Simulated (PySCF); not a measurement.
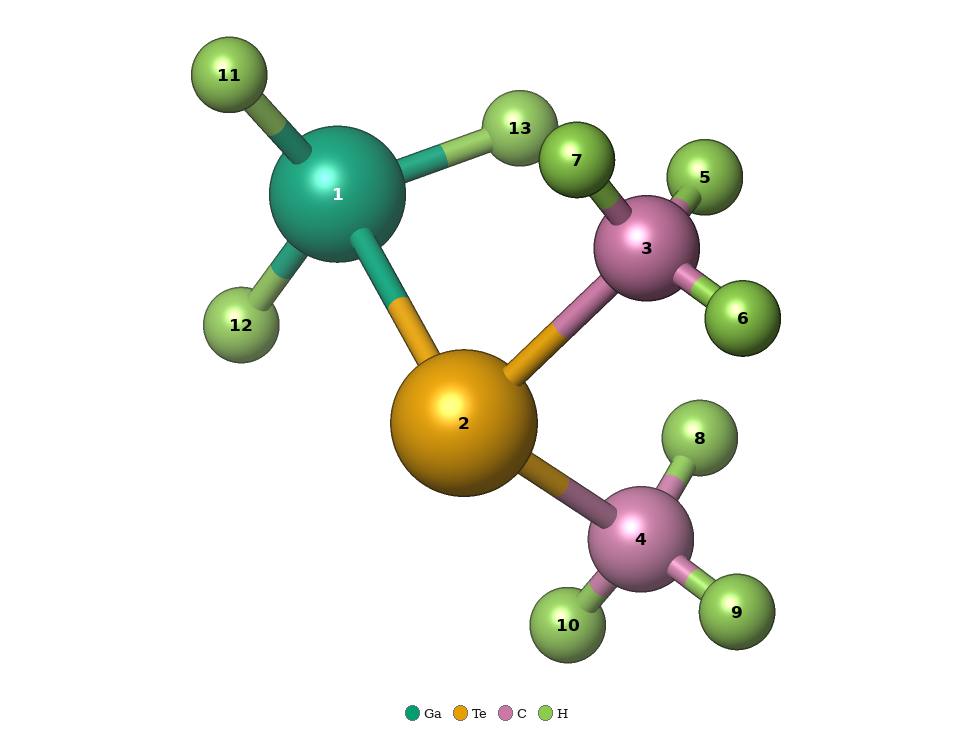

Numbered structure. The computed structure is the end point of a PBE0-D3(BJ)/def2-SVP optimisation. No frequency run is at hand to confirm it as a minimum.

### What is the geometry at C3?

C3 has 4 neighbours (Te2 at 2.14, H5 at 1.10, H6 at 1.10, H7 at 1.10 Å); the arrangement is tetrahedral.

### What is the geometry at C4?

C4 has 4 neighbours (Te2 at 2.14, H8 at 1.10, H9 at 1.10, H10 at 1.10 Å); the arrangement is tetrahedral.

### What is the geometry at Te2?

Te2 has 3 neighbours (Ga1 at 2.78, C3 at 2.14, C4 at 2.14 Å); the arrangement is trigonal pyramidal.

Cost: the PBE0-D3(BJ)/def2-SVP geometry optimisation behind this (13 atoms in its input) took 4 min on one thread of Intel Xeon at 2.5 GHz, with a peak memory of 0.5 GiB. The host was shared with other jobs, which can slow a run.
